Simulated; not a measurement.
# Simulated STM of Ir(100)-(2x1)-Mn, hollow site, part 3 of 3

Wanted: filled- and empty-state images of Ir(100)-(2x1)-Mn, hollow site.

Plane-wave DFT, PBEsol, built-in PAW (the session's first sound run).

So far. Step 2 (Relaxation): The work function of the upper face is 3.90 eV.

## 3. Band densities for the images (continued)

Level of this step: plane-wave DFT, PBEsol, built-in PAW; Tersoff-Hamann images.

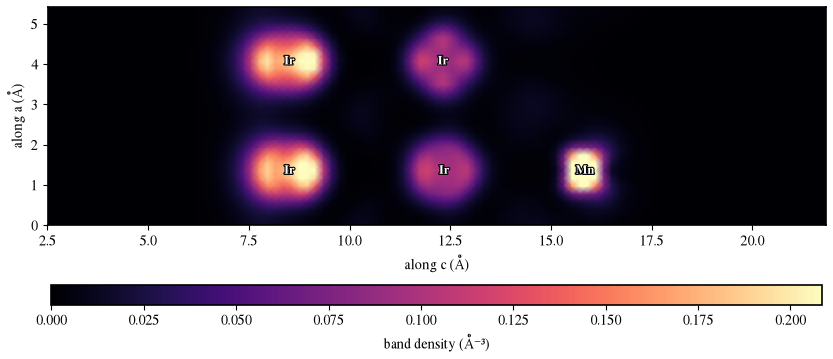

Band density in the ca plane at fractional y = 0.500, with atoms of Ir and Mn within 0.2 Å of it. The far vacuum is left out of the map.

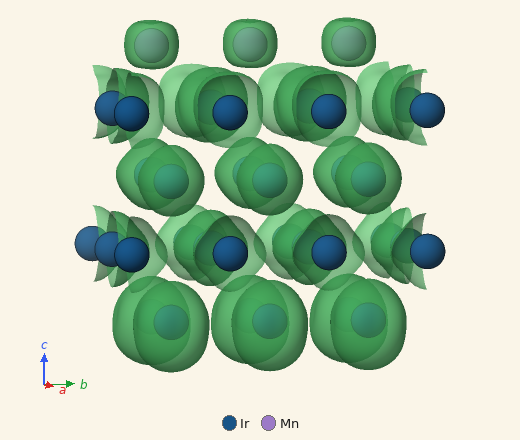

Surface of band density = 0.032 Å⁻³, which holds about 70 % of the integral of its size. 1×3×1 cells are drawn.

By hand: a state at energy E under a flat barrier decays with κ = 0.512 √(barrier in eV) Å⁻¹. For the window at +0.05 V the mean barrier is 3.90 − (+0.03) = 3.87 eV, so κ = 1.01 Å⁻¹ for states at the zone centre; the fit gives 1.06 Å⁻¹. It is larger, as for states with momentum along the surface, which decay faster.

Over the biases and setpoints the corrugation runs from 0.49 to 1.3 Å.

## 4. A changed input

A run with a changed input: it repeats the earlier run that gave the images with kpoints.mp_grid.grid from [12, 22, 1] to [3, 6, 1]; its output block differs too.

Input file input.yaml:

```yaml
crystal:
  lattice:
    - [5.4305800795, 0.0, 0.0]
    - [0.0, 2.7152900398, 0.0]
    - [0.0, 0.0, 24.8735751702]
  atoms:
    - { symbol: Ir, position: [0.25, 0.5, 0.3417281168] }
    - { symbol: Ir, position: [0.75, 0.5, 0.3417281168] }
    - { symbol: Ir, position: [0.0, 0.0, 0.4189184678] }
    - { symbol: Ir, position: [0.5, 0.0, 0.4189184678] }
    - { symbol: Ir, position: [0.25, 0.5, 0.4962447795] }
    - { symbol: Ir, position: [0.75, 0.5, 0.495009562] }
    - { symbol: Ir, position: [-0.0076515186, 0.0, 0.5722367656] }
    - { symbol: Ir, position: [0.5076515186, 0.0, 0.5722367656] }
    - { symbol: Mn, position: [0.25, 0.5, 0.6366127323], spin: 3.5 }
magnetization:
  spin_polarized: true
kpoints:
  mp_grid: { grid: [3, 6, 1] }
hamiltonian:
  xc: pbesol
scf:
  occupations: { method: fermi_dirac, width: 0.05 }
  convergence: { dr2_threshold: 1.0e-09 }
  n_extra_bands: 20
efield:
  axis: 3
  dipole_correction: true
  ramp_position: 0.97
  ramp_width: 0.06
output:
  band_densities: [{ e_range: [-0.4, 0] }, { e_range: [0, 0.4] }]
  write_potential: true
  write_density: true
  volumetric_format: npy
```

The run is started by

```console
> dft run input.yaml --threads 4 --pin off --max-ram 6144MiB --backend cpu --events-out ev --progress --plain --runs-dir out
```

Numbers of over 12 decimals in the logs are rounded to 6 here.

What it wrote:

```text
[...]
Crystal: 9 atoms, lattice volume = 366.776 Å³
Basis set: ecut = 420 eV, 7233 PW (Γ)
Bands: 96, of which v1, the nominal top of the filled ones, is band 76 counted from 1 (75 counted from 0)
Symmetry: 4 space group operations
k-points: 8 of 18
[...]
Starting moments: Σ|m| = 3.5 μB on 1 of 9 sites
[...]
SCF iter   1: F=—  HF=-98256.662111 eV  |F-HF|=—  |Δ(HF+E_count)|=         —  Δρ=2.00e-2 (↑1.63e-2 ↓2.00e-2)  dr2=1.06e1  dr2_m=2.25e-1  M=3.515 μB ∫|m|=4.288 μB  β_m=1.00  ethr=3.10e-3  p=0.000 e·Å  D=1.36e-7 V/Å  ΔV_dip=-0.00 eV  dr2_dipole=4.88e-2  V_vac-E_F(+/−)=6.85/6.85 eV  ⟨swp⟩=8.4  Hψ=6972  notcnv=0  defer=26
[...]
SCF iter  15: F=-98255.068630 eV  HF=-98255.068630 eV  |F-HF|=7.28e-11  |Δ(HF+E_count)|=  8.44e-10  Δρ=2.78e-7 (↑2.49e-7 ↓2.78e-7)  dr2=1.83e-10  dr2_m=2.19e-10  M=3.581 μB ∫|m|=4.686 μB  ethr=1.00e-12  p=0.145 e·Å  D=7.16e-2 V/Å  ΔV_dip=-1.78 eV  dr2_dipole=4.11e-11  V_vac-E_F(+/−)=3.92/5.70 eV  ⟨swp⟩=13.3  Hψ=6401  notcnv=0
SCF 1 converged in 15 iterations: F = -98255.068630 eV  dr2 = 1.83e-10
[...]
SCF converged after 15 iterations
Magnetization: 3.5814 μB (77.2907 up, 73.7093 down)
Absolute magnetization: 4.7027 μB (∫|ρ↑−ρ↓|, with the PAW one-centre terms)
[...]
Per-site moments (μB) at R_I (Å): [(-0.023326, 1.120057), (-0.049191, 1.120057), (-0.014667, 1.112110), (-0.014667, 1.112110), (-0.054720, 1.120057), (-0.161057, 1.111856), (-0.026505, 1.040693), (-0.026505, 1.040693), (3.535726, 1.040693)]
Free energy (F): -98255.068630 eV
[...]
Internal energy: -98254.981465 eV  (E = F + TS)
E sigma→0 (E₀):  -98255.025047 eV
Entropy (-TS):   -0.087165 eV (-9.685 meV/atom)
Fermi energy:    5.311507 eV
Dipole field:    D = 0.071585 V/Å  (p = 0.145098 e·Å, saw-weighted, corrected)
Work function:   Φ+ = 3.9205 eV   Φ− = 5.7011 eV
[...]
--- Band table (eV; the first three rows and the last of 16) ---
  k-point 0 ↑: bands = [... 72 lower, 4.5371, 4.7118, 5.1316, 5.1877, 5.2104, 5.3462, 5.3515, 6.0505, ... 16 higher]
  k-point 1 ↑: bands = [... 72 lower, 4.2892, 4.4458, 4.5218, 4.6850, 5.0311, 5.3290, 5.5214, 5.6004, ... 16 higher]
  k-point 2 ↑: bands = [... 72 lower, 4.8319, 4.9099, 5.0417, 5.2882, 5.5704, 5.7829, 5.8837, 6.0345, ... 16 higher]
  k-point 7 ↓: bands = [... 72 lower, 5.8348, 6.1102, 6.3151, 6.4913, 6.4989, 6.8708, 7.0002, 7.0761, ... 16 higher]
--- Band densities, each state counted as filled ---
  window                                       electrons  max residual (eV)  cut levels
  e_range: [-0.4, 0]                 1.944444 + 1.944444             4.1e-6           0
  e_range: [0, 0.4]                  2.388889 + 1.388889             1.3e-5           0
```

Run time: 34 s. Hardware: 4 threads of Arm Neoverse V1, shared host; peak memory 1.3 GiB; 2.2 min of CPU time.

| quantity | this run | earlier run | difference |
| --- | --- | --- | --- |
| work function, upper face (eV) | 3.921 | 3.899 | 0.021 |
| work function, lower face (eV) | 5.701 | 5.652 | 0.049 |
| dipole along the normal (e·Å) | 0.1451 | 0.1428 | 0.0023 |
| total moment (μB) | 3.581 | 3.821 | -0.24 |
| decay constant at -0.4 V (Å⁻¹) | 1.151 | 1.098 | 0.053 |
| corrugation at -0.4 V, setpoint from 2.5 Å (Å) | 1.152 | 1.177 | -0.025 |
| decay constant at +0.4 V (Å⁻¹) | 1.180 | 1.042 | 0.14 |

What moves beyond 0.01 in its unit (for the dipole 0.5 % and 5e-5 e·Å, for corrugations under 0.1 Å a tenth of their size): decay constant at +0.4 V (+0.137 Å⁻¹), total moment (-0.24 μB), decay constant at -0.4 V (+0.0526 Å⁻¹), work function, lower face (+0.0493 eV) and dipole along the normal (+0.0023 e·Å), among others.

The change shows in the results, which are not taken further.

## 5. Varying the input

Another changed input: it repeats the earlier run that gave the images with total_charge to 1; its output block differs too.

Edit input.yaml of step 4 so:

```diff
@@ -18,3 +18,3 @@
 kpoints:
-  mp_grid: { grid: [3, 6, 1] }
+  mp_grid: { grid: [12, 22, 1] }
 hamiltonian:
@@ -35 +35,2 @@
   volumetric_format: npy
+total_charge: 1
```

What it wrote:

```text
Error: efield: with total_charge ≠ 0 without external_charges — the saw-weighted dipole of a charged cell depends on the ramp position (the isolated-slab reference a dipole correction restores does not exist for a charged slab), so the field energy is ill-defined under the jellium convention; neutralise the cell or drop the efield: block, which crystal.periodic lets a charged slab do
```

Wall time 0.02 s (4 threads); peak memory 0.032 GiB.

The program refused the input before any cycle.

The program's message: “Error: efield: with total_charge ≠ 0 without external_charges — the saw-weighted dipole of a charged cell depends on the ramp position (the isolated-slab reference a dipole correction restores does no …”

## 6. Summary of results

* work function: 3.90 eV
* filled states, sample bias -0.05 V, setpoint the mean density at 2.5 Å: corrugation 1.1 Å, highest 1.4 Å off the nearest upper atom (Mn)
* filled states, sample bias -0.05 V, setpoint the mean density at 4 Å: corrugation 0.49 Å, highest 1.4 Å off the nearest upper atom (Mn)
* filled states, sample bias -0.4 V, setpoint the mean density at 2.5 Å: corrugation 1.2 Å, highest 1.4 Å off the nearest upper atom (Mn)
* filled states, sample bias -0.4 V, setpoint the mean density at 4 Å: corrugation 0.60 Å, highest 1.4 Å off the nearest upper atom (Mn)
* filled states, sample bias -1.2 V, setpoint the mean density at 2.5 Å: corrugation 1.3 Å, highest over Mn
* filled states, sample bias -1.2 V, setpoint the mean density at 4 Å: corrugation 0.69 Å, highest over Mn
* empty states, sample bias +0.05 V, setpoint the mean density at 4 Å: corrugation 0.73 Å, highest 1.4 Å off the nearest upper atom (Mn)
* empty states, sample bias +0.4 V, setpoint the mean density at 4 Å: corrugation 0.69 Å, highest 1.4 Å off the nearest upper atom (Mn)
* empty states, sample bias +1.2 V, setpoint the mean density at 4 Å: corrugation 0.70 Å, highest 1.4 Å off the nearest upper atom (Mn)

What this shows: The bright spots lie over a site between the upper atoms or, by bias and height, over Mn in the filled states and over a site between the upper atoms in the empty states, with corrugations from 0.49 to 1.3 Å. Between 3 and 5 Å the density falls as exp(−2κz) with κ from 0.96 to 1.15 Å⁻¹, so the current drops by a factor of 6.8 to 10.0 per ångström. A spin-polarised tip changes the corrugation; over all biases run the largest change is from 1.1 to 1.2 Å. Windows of 0.1 eV or less hold few states of the mesh, so their images are sensitive to sampling. The Tersoff-Hamann model takes an s-wave tip and leaves out forces between tip and sample. Images nearer than 3 Å are at the edge of what it can describe. The in-plane cell was held at the value typed in, not relaxed. The magnetic order is the one reached from the typed start; other orders were not compared. Spin-orbit coupling is left out, which matters for the bands of elements this heavy.

[Logs are printed without paths, hosts, clocks, repeated set-up lines and the standing remarks that a program may print on its own settings, such as how far it seeks lower states.]

[Hosts, paths, dates, database ids (printed as entryN), source tags and the programs' standing remarks are cut or masked in the printed files.]
